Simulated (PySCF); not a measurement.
## Energy and gradient calculation of BSiH4SO (part 1 of 2)

System: BSiH4SO, multiplicity 2.
Method: HF/def2-SVP, UHF (PySCF 2.14.0).

The geometry comes from this level: PBE0-D4/def2-TZVP. Figures and captions count atoms from 1; the log counts them from 0 in places.

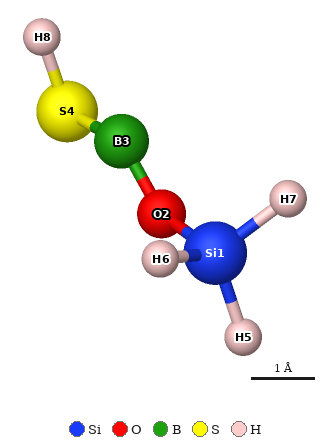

The structure as given in the input (ball-and-stick view, seen at a tilt; atoms are numbered from 1 in the order of the input).

## Summary

| quantity | value |
| --- | --- |
| outcome | converged |
| total energy | −788.103476 hartree |
| basis functions | 84 |
| largest force | 0.437 eV/Å |
| ⟨S²⟩ | 0.755 |
| dipole moment | 1.55 D |
| hardware | 1 thread of Arm Neoverse V2, 24 GiB of memory available, shared host |
| wall time | 4.5 s |
| peak memory | 0.17 GiB |

Also noted for this run: the logged alpha LUMO, the gap or both are in doubt.

## The input (input.py)
```python
# [SiH3]O[B]S
from pyscf import gto, scf

mol = gto.M(
    atom='''
Si  -0.896700   1.222300   0.197300
O    0.326700   0.229500  -0.338300
B    0.609900  -1.041700  -0.050600
S    2.000400  -1.927800  -0.762700
H   -0.669300   2.536800  -0.442200
H   -0.830500   1.341000   1.673300
H   -2.205800   0.661700  -0.213900
H    1.757600  -3.079000  -0.118600
''',
    basis='def2-svp',
    spin=1,
    verbose=4,
    max_memory=1860,
)

hf = scf.UHF(mol)
hf.conv_tol = 1e-10
hf.kernel()
if not hf.converged:
    hf = hf.newton().run(hf.mo_coeff, hf.mo_occ)

e_final = hf.e_tot
print(f'total energy: {e_final:.8f} hartree')
grad = hf.nuc_grad_method().kernel()
hf.analyze()
```

Launched with:
```bash
OMP_NUM_THREADS=1 python input.py
```

## The program's output
```
PySCF version 2.14.0

[INPUT] num. atoms = 8
[INPUT] num. electrons = 47
[INPUT] charge = 0
[INPUT] spin (= nelec alpha-beta = 2S) = 1
[INPUT] symmetry False subgroup None
[INPUT] Mole.unit = angstrom
[INPUT] Symbol           X                Y                Z      unit          X                Y                Z       unit  Magmom
[INPUT]  1 Si    -0.896700000000   1.222300000000   0.197300000000 AA   -1.694517415897   2.309812242056   0.372842964377 Bohr   0.0
[INPUT]  2 O      0.326700000000   0.229500000000  -0.338300000000 AA    0.617373524895   0.433692145588  -0.639294347940 Bohr   0.0
[INPUT]  3 B      0.609900000000  -1.041700000000  -0.050600000000 AA    1.152543963372  -1.968527703959  -0.095620141903 Bohr   0.0
[INPUT]  4 S      2.000400000000  -1.927800000000  -0.762700000000 AA    3.780208139580  -3.643014022937  -1.441294115206 Bohr   0.0
[INPUT]  5 H     -0.669300000000   2.536800000000  -0.442200000000 AA   -1.264793695171   4.793857232797  -0.835636892283 Bohr   0.0
[INPUT]  6 H     -0.830500000000   1.341000000000   1.673300000000 AA   -1.569417546451   2.534122733042   3.162078724235 Bohr   0.0
[INPUT]  7 H     -2.205800000000   0.661700000000  -0.213900000000 AA   -4.168357885566   1.250431776625  -0.404212418044 Bohr   0.0
[INPUT]  8 H      1.757600000000  -3.079000000000  -0.118600000000 AA    3.321382636536  -5.818466737536  -0.224121518373 Bohr   0.0

nuclear repulsion = 178.487687057565
number of shells = 40
number of NR pGTOs = 148
number of NR cGTOs = 84
basis = def2-svp
ecp = {}

******** <class 'pyscf.scf.uhf.UHF'> ********
method = UHF
initial guess = minao
damping factor = 0
level_shift factor = 0
DIIS = <class 'pyscf.scf.diis.CDIIS'>
diis_start_cycle = 1
diis_space = 8
diis_damp = 0
SCF conv_tol = 1e-10
SCF conv_tol_grad = None
SCF max_cycles = 50
direct_scf = True
direct_scf_tol = 1e-13
number electrons alpha = 24  beta = 23
Set gradient conv threshold to 1e-05
init E= -788.332448167887
  alpha nocc = 24  HOMO = -0.0847464354234506  LUMO = 0.0760772643706507
  beta  nocc = 23  HOMO = -0.334907953542487  LUMO = -0.0847464354234506

WARN: HOMO -0.0847464354234506 >= LUMO -0.0847464354234506

cycle= 1 E= -788.002468970067  delta_E= 0.33  |g|= 0.383  |ddm|= 2.02
  alpha nocc = 24  HOMO = -0.307083740837102  LUMO = 0.133779239238696
  beta  nocc = 23  HOMO = -0.387094700891047  LUMO = 0.0542577892456908
  HOMO = -0.307083740837  LUMO = 0.0542577892457  gap/eV = 9.83260
cycle= 2 E= -788.077194218477  delta_E= -0.0747  |g|= 0.219  |ddm|= 0.53
  alpha nocc = 24  HOMO = -0.310174502064893  LUMO = 0.144242705093395
  beta  nocc = 23  HOMO = -0.391138274159906  LUMO = 0.0778751817960948
  HOMO = -0.310174502065  LUMO = 0.0778751817961  gap/eV = 10.55937
cycle= 3 E= -788.099143169434  delta_E= -0.0219  |g|= 0.0556  |ddm|= 0.195
  alpha nocc = 24  HOMO = -0.317706211925954  LUMO = 0.153445506460736
  beta  nocc = 23  HOMO = -0.389254727977145  LUMO = 0.0947723256429645
  HOMO = -0.317706211926  LUMO = 0.094772325643  gap/eV = 11.22411
cycle= 4 E= -788.102740007569  delta_E= -0.0036  |g|= 0.0172  |ddm|= 0.119
  alpha nocc = 24  HOMO = -0.325296894252777  LUMO = 0.151616697258105
  beta  nocc = 23  HOMO = -0.388111643304073  LUMO = 0.0934018595302657
  HOMO = -0.325296894253  LUMO = 0.0934018595303  gap/eV = 11.39337
cycle= 5 E= -788.103287155996  delta_E= -0.000547  |g|= 0.00804  |ddm|= 0.0502
  alpha nocc = 24  HOMO = -0.326354901721281  LUMO = 0.152571701148816
  beta  nocc = 23  HOMO = -0.389238233030002  LUMO = 0.0949199405199579
  HOMO = -0.326354901721  LUMO = 0.09491994052  gap/eV = 11.46347
cycle= 6 E= -788.103444242912  delta_E= -0.000157  |g|= 0.00336  |ddm|= 0.0305
  alpha nocc = 24  HOMO = -0.327057944855578  LUMO = 0.152749488407285
  beta  nocc = 23  HOMO = -0.388858541786249  LUMO = 0.0949796910273157
  HOMO = -0.327057944856  LUMO = 0.0949796910273  gap/eV = 11.48423
cycle= 7 E= -788.103469774753  delta_E= -2.55e-05  |g|= 0.00147  |ddm|= 0.0119
  alpha nocc = 24  HOMO = -0.327025219289032  LUMO = 0.152991877178268
  beta  nocc = 23  HOMO = -0.388975104320244  LUMO = 0.0950810388391647
  HOMO = -0.327025219289  LUMO = 0.0950810388392  gap/eV = 11.48610
cycle= 8 E= -788.10347505893  delta_E= -5.28e-06  |g|= 0.000524  |ddm|= 0.00534
  alpha nocc = 24  HOMO = -0.326995222639114  LUMO = 0.152972315015345
  beta  nocc = 23  HOMO = -0.389087256476849  LUMO = 0.094992642295074
  HOMO = -0.326995222639  LUMO = 0.0949926422951  gap/eV = 11.48287
cycle= 9 E= -788.103475754195  delta_E= -6.95e-07  |g|= 0.000185  |ddm|= 0.00183
  alpha nocc = 24  HOMO = -0.326957727699231  LUMO = 0.15300963312219
  beta  nocc = 23  HOMO = -0.389085799807471  LUMO = 0.095020735131309
  HOMO = -0.326957727699  LUMO = 0.0950207351313  gap/eV = 11.48262
cycle= 10 E= -788.103475839257  delta_E= -8.51e-08  |g|= 7.11e-05  |ddm|= 0.000666
  alpha nocc = 24  HOMO = -0.326968710386395  LUMO = 0.153002646956485
  beta  nocc = 23  HOMO = -0.389119598047359  LUMO = 0.0950134639083795
  HOMO = -0.326968710386  LUMO = 0.0950134639084  gap/eV = 11.48272
cycle= 11 E= -788.103475851724  delta_E= -1.25e-08  |g|= 2.38e-05  |ddm|= 0.000281
  alpha nocc = 24  HOMO = -0.326965317120608  LUMO = 0.15300616600995
  beta  nocc = 23  HOMO = -0.389119314910795  LUMO = 0.0950171919182394
  HOMO = -0.326965317121  LUMO = 0.0950171919182  gap/eV = 11.48273
cycle= 12 E= -788.103475853073  delta_E= -1.35e-09  |g|= 9.21e-06  |ddm|= 9.13e-05
  alpha nocc = 24  HOMO = -0.326966489484291  LUMO = 0.153005830093056
  beta  nocc = 23  HOMO = -0.389121401171491  LUMO = 0.0950167732823375
  HOMO = -0.326966489484  LUMO = 0.0950167732823  gap/eV = 11.48275
cycle= 13 E= -788.103475853293  delta_E= -2.2e-10  |g|= 4.37e-06  |ddm|= 3.25e-05
  alpha nocc = 24  HOMO = -0.326966109593233  LUMO = 0.153006175606879
  beta  nocc = 23  HOMO = -0.389121599263261  LUMO = 0.0950171614632249
  HOMO = -0.326966109593  LUMO = 0.0950171614632  gap/eV = 11.48275
cycle= 14 E= -788.103475853337  delta_E= -4.48e-11  |g|= 2.49e-06  |ddm|= 1.32e-05
  alpha nocc = 24  HOMO = -0.32696638459629  LUMO = 0.153006069909522
  beta  nocc = 23  HOMO = -0.389121621199941  LUMO = 0.0950170549197247
  HOMO = -0.326966384596  LUMO = 0.0950170549197  gap/eV = 11.48275
```

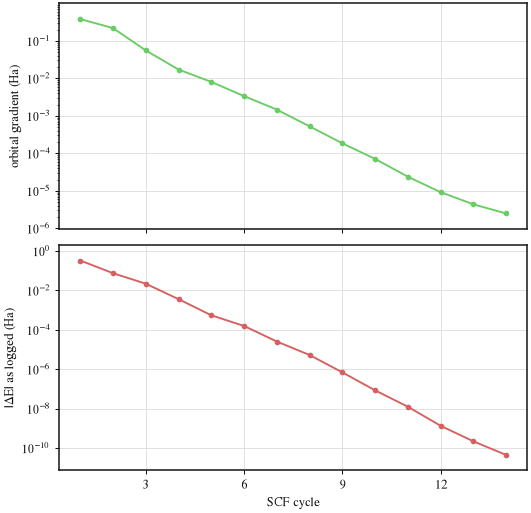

Convergence of the self-consistent field: orbital gradient and size of the energy change against the SCF cycle. The residual falls at every step.

```
Extra cycle  E= -788.103475853346  delta_E= -8.19e-12  |g|= 1.76e-06  |ddm|= 4e-06
converged SCF energy = -788.103475853346  <S^2> = 0.75523094  2S+1 = 2.0052241
total energy: -788.10347585 hartree

******** <class 'pyscf.grad.uhf.Gradients'> for <class 'pyscf.scf.uhf.UHF'> ********
unit = Eh/Bohr
--------------- UHF gradients ---------------
         x                y                z
0 Si     0.0028212677    -0.0066099558     0.0004925888
1 O    -0.0012477323     0.0067197573    -0.0017111814
2 B     0.0035427289    -0.0063131387    -0.0002200155
3 S    -0.0026838579     0.0079785460    -0.0011297227
4 H     0.0016000348     0.0017442936    -0.0018115789
5 H     0.0005616477     0.0000886444     0.0022273084
6 H    -0.0017807050    -0.0010829450    -0.0010198374
7 H    -0.0028133839    -0.0025252017     0.0031724387
----------------------------------------------
**** SCF Summaries ****
Total Energy =                        -788.103475853345685
Nuclear Repulsion Energy =             178.487687057565495
One-electron Energy =                -1444.271952265764639
Two-electron Energy =                  477.680789354853403
Two-electron Coulomb Energy =          536.733542767344488
DFT Exchange-Correlation Energy =      -59.052753412491086
HOMO-LUMO gap [eV] =                    11.482754266717585
**** MO energy ****
                             alpha | beta                alpha | beta
MO #1   energy= -91.9198053241168  | -91.9190472600056  occ= 1 | 1
MO #2   energy= -68.8007325895283  | -68.8006757494888  occ= 1 | 1
MO #3   energy= -20.5800835778791  | -20.5768106984818  occ= 1 | 1
MO #4   energy= -8.9564440070887   | -8.95560085978597  occ= 1 | 1
MO #5   energy= -7.68072042053639  | -7.66069955598404  occ= 1 | 1
MO #6   energy= -6.64510121584849  | -6.64349038238546  occ= 1 | 1
MO #7   energy= -6.64343163525878  | -6.64139328459902  occ= 1 | 1
MO #8   energy= -6.64101279360037  | -6.64061452399203  occ= 1 | 1
MO #9   energy= -6.16726227822118  | -6.16714070019777  occ= 1 | 1
MO #10  energy= -4.27872782927289  | -4.27875422950163  occ= 1 | 1
MO #11  energy= -4.27727683130892  | -4.27720280978519  occ= 1 | 1
MO #12  energy= -4.27726282758365  | -4.27719817415818  occ= 1 | 1
MO #13  energy= -1.36750765745901  | -1.35671191380307  occ= 1 | 1
MO #14  energy= -0.985775622957124 | -0.974997264420753 occ= 1 | 1
MO #15  energy= -0.803697512321847 | -0.798545664972208 occ= 1 | 1
MO #16  energy= -0.675490663997357 | -0.660312765483939 occ= 1 | 1
MO #17  energy= -0.62823320915757  | -0.605459347420369 occ= 1 | 1
MO #18  energy= -0.598361443679238 | -0.597465854884933 occ= 1 | 1
MO #19  energy= -0.563030825337963 | -0.543979674906831 occ= 1 | 1
MO #20  energy= -0.519577851000899 | -0.484604813677255 occ= 1 | 1
MO #21  energy= -0.488422208969271 | -0.483333484990092 occ= 1 | 1
MO #22  energy= -0.483532490617799 | -0.481385112621884 occ= 1 | 1
MO #23  energy= -0.387379325029459 | -0.389121621199941 occ= 1 | 1
MO #24  energy= -0.32696638459629  | 0.0950170549197247 occ= 1 | 0
MO #25  energy= 0.11934499312849   | 0.153006069909522  occ= 0 | 0
MO #26  energy= 0.144743057213617  | 0.154627180169519  occ= 0 | 0
MO #27  energy= 0.17444318422631   | 0.176386647862076  occ= 0 | 0
MO #28  energy= 0.199732107237574  | 0.203630885889599  occ= 0 | 0
MO #29  energy= 0.21202883674556   | 0.216126365051671  occ= 0 | 0
MO #30  energy= 0.238343585667342  | 0.239770451099687  occ= 0 | 0
MO #31  energy= 0.28462605810806   | 0.293448762585743  occ= 0 | 0
MO #32  energy= 0.322445551424014  | 0.347978315104157  occ= 0 | 0
MO #33  energy= 0.358866402987031  | 0.381065175618903  occ= 0 | 0
MO #34  energy= 0.390866392964145  | 0.395652938155624  occ= 0 | 0
MO #35  energy= 0.406084656329714  | 0.439948478315614  occ= 0 | 0
MO #36  energy= 0.433324157088864  | 0.467647826279358  occ= 0 | 0
MO #37  energy= 0.488263612042818  | 0.49854822184785   occ= 0 | 0
MO #38  energy= 0.496268143095003  | 0.521530621166306  occ= 0 | 0
MO #39  energy= 0.569911005151245  | 0.576751091735433  occ= 0 | 0
MO #40  energy= 0.603403041527735  | 0.616814112492277  occ= 0 | 0
MO #41  energy= 0.646659419476582  | 0.654080485819637  occ= 0 | 0
MO #42  energy= 0.663265825723944  | 0.665903734756186  occ= 0 | 0
MO #43  energy= 0.693827214333834  | 0.700654222140685  occ= 0 | 0
MO #44  energy= 0.700471008295805  | 0.70122835882704   occ= 0 | 0
MO #45  energy= 0.742309034814919  | 0.746001503787063  occ= 0 | 0
MO #46  energy= 0.76688226534189   | 0.772005800645959  occ= 0 | 0
MO #47  energy= 0.838541354452103  | 0.848578849616828  occ= 0 | 0
MO #48  energy= 0.84306507038951   | 0.850944857300435  occ= 0 | 0
MO #49  energy= 0.859740986437642  | 0.866919725414949  occ= 0 | 0
MO #50  energy= 0.932816758005647  | 0.96058857233218   occ= 0 | 0
MO #51  energy= 0.961307189462478  | 0.98204796614762   occ= 0 | 0
```
